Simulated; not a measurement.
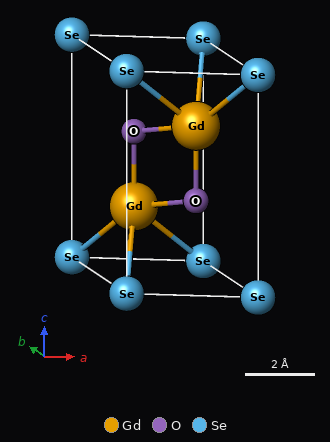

Figure 1. The structure (ball-and-stick view of the cell of the calculation, seen slightly off an axis). An atom can appear more than once, as a periodic image. Near neighbours in the periodic cell (some may lie outside the picture): Gd has 4 O at 2.30 to 2.31 Å and 3 Se at 2.98 Å; O has 4 Gd at 2.30 to 2.31 Å; Se has 6 Gd at 2.98 Å.

Single-point calculation of Gd2SeO2

Gd2SeO2 (P-3m1, 5 atoms in the cell), set up with DFT, PBEsol, plane waves, PAW, Ueff = 6 eV on Gd f.

The structure was built on a prototype by a generator; it need not be a known phase.

**Input**
```yaml
crystal:
  lattice:
    - [3.8639036091, 0.0, 0.0]
    - [-1.9319518046, 3.3462386833, 0.0]
    - [0.0, 0.0, 6.829694767]
  atoms:
    - { symbol: Gd, position: [0.3333333333, 0.6666666667, 0.2890824552], spin: -4.0 }
    - { symbol: Gd, position: [0.6666666667, 0.3333333333, 0.7109175448], spin: -0.5 }
    - { symbol: O, position: [0.3333333333, 0.6666666667, 0.6259216531], spin: 1.0 }
    - { symbol: O, position: [0.6666666667, 0.3333333333, 0.3740783469], spin: -2.0 }
    - { symbol: Se, position: [0.0, 0.0, 0.0], spin: -0.5 }
basis:
  ecutwfc: 420
kpoints:
  mp_grid: { grid: [9, 9, 4] }
hamiltonian:
  xc: pbesol
  hubbard: { sites: [{ species: Gd, l: f, u_eff: 6.0 }] }
scf:
  occupations: { method: gaussian, width: 0.02 }
  lower_state_search: "off"
  n_extra_bands: 2
output:
  forces: true
  eigenvalues: true
  stress: true
magnetization:
  spin_polarized: true
```

Hardware: 8 threads of Intel Xeon (Granite Rapids), 32 GiB of memory available, shared host.

Command:
```bash
dft run input.yaml --threads 8 --pin off --max-ram 14336MiB --backend cpu --events-out ev --progress --plain --runs-dir out
```

**The program's output**
```
Error: inconsistent input (scf.n_extra_bands): n_bands = 34 cannot host the net starting moment |Σ_I m_I| = 6.0000 μB: with N_el = 64 the majority spin channel must hold (N_el + |M|)/2 = 35.0000 electrons at no more than one per band — at least 35 bands (34 bands cap the reachable moment at 2·n_bands − N_el = 4.0000 μB); raise scf.n_extra_bands until at least 35 bands are solved (omitted, it auto-derives to 44) or lower the seeds (crystal.atoms[].spin / magnetization.per_species / magnetization.initial_magnetization)
```

**Outcome**

- outcome: refused by the program
- space group (tolerance 0.01 Å): P-3m1 (164)

**Diagnosis**

Settings chosen away from the usual ones: scf.n_extra_bands set to 2. The program refused the input: “inconsistent input (scf.n_extra_bands): n_bands = 34 cannot host the net starting moment |Σ_I m_I| = 6.0000 μB: with N_el = 64 the majority spin channel must hold (N_el + |M|)/2 = 35.0000 electrons at no more than one per band — at least 35 bands (34 bands cap the reachable moment at 2·n_bands − N_el = 4.0000 μB) …”

Cost: the run behind this (5 atoms in its input) lasted 0.14 s of wall time on 8 threads of Intel Xeon 6975P-C (Granite Rapids). The machine was shared with other jobs. The program was a development build.
